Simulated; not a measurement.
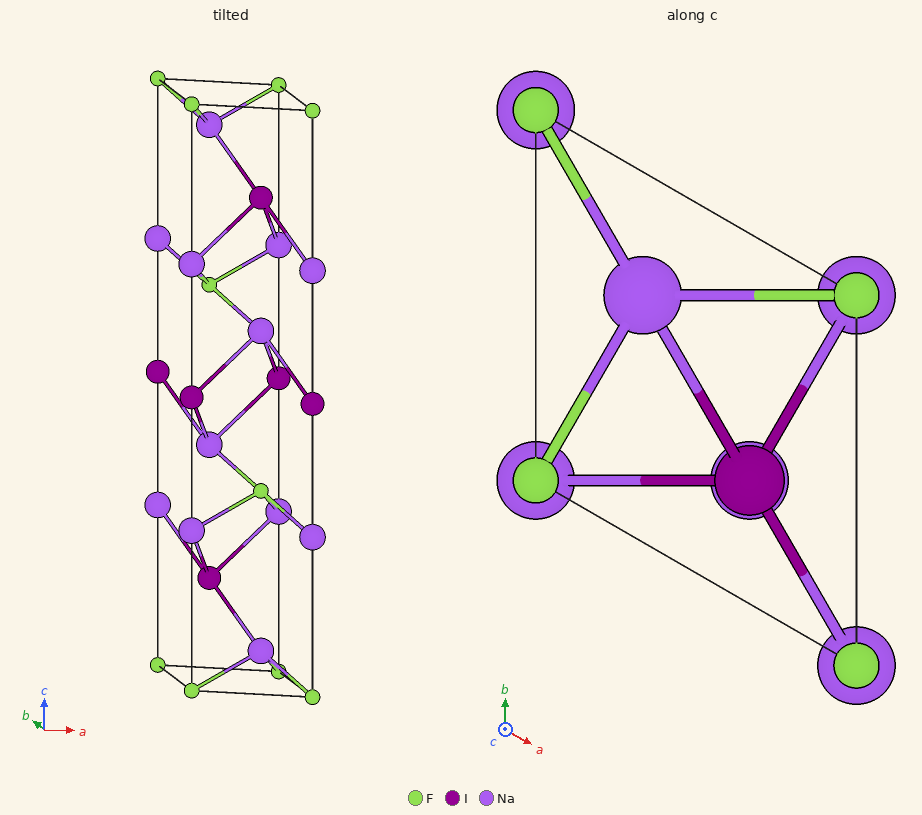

Shown here is a ball-and-stick view of the crystal, taken slightly off an axis and along the c axis. The wireframe shows the conventional unit cell.

Na2IF, space group R-3m (No. 166), a = 3.997 Å, b = 3.997 Å, c = 19.238 Å, α = 90.00°, β = 90.00°, γ = 120.00°. Starting structure: a structure type filled with these elements by a generator (whether the compound takes this form wasn't checked). Earlier steps of the study may have refined or changed the cell and positions. It went into a calculation with the program.

This one geometry was computed with an electronic-structure code (DFT, plane waves, PAW) at three levels of theory: PBE with spin-orbit coupling, r2SCAN and PBE. It was relaxed beforehand with r2SCAN.

### How does the band gap change with the level of theory?

PBE with spin-orbit coupling: a gap of 1.57 eV, direct; PBE: a gap of 1.94 eV, direct; r2SCAN: a gap of 2.51 eV, direct.

### Collect the results in a table.

| level | cutoff (eV) | k-mesh of the run's cell | gap (eV) | pressure (GPa) |
| --- | --- | --- | --- | --- |
| PBE with spin-orbit coupling | 420 | 8×8×8 | 1.57 | 1.0 |
| r2SCAN | 500 | 8×8×8 | 2.51 | 0.0 |
| PBE | 420 | 8×8×8 | 1.94 | 1.0 |

Gaps are taken on the k-mesh, the band path or extra points of each run.

Run times: 3 timed runs behind this (inputs of 4 atoms) took 8.7 to 39 s of wall time each, on 2 threads (processor not recorded). Of these: PBE band structure, 8.7 s; r2SCAN single point, 12 s. The times give a sense of scale, and aren't a controlled comparison. The program was a development build.
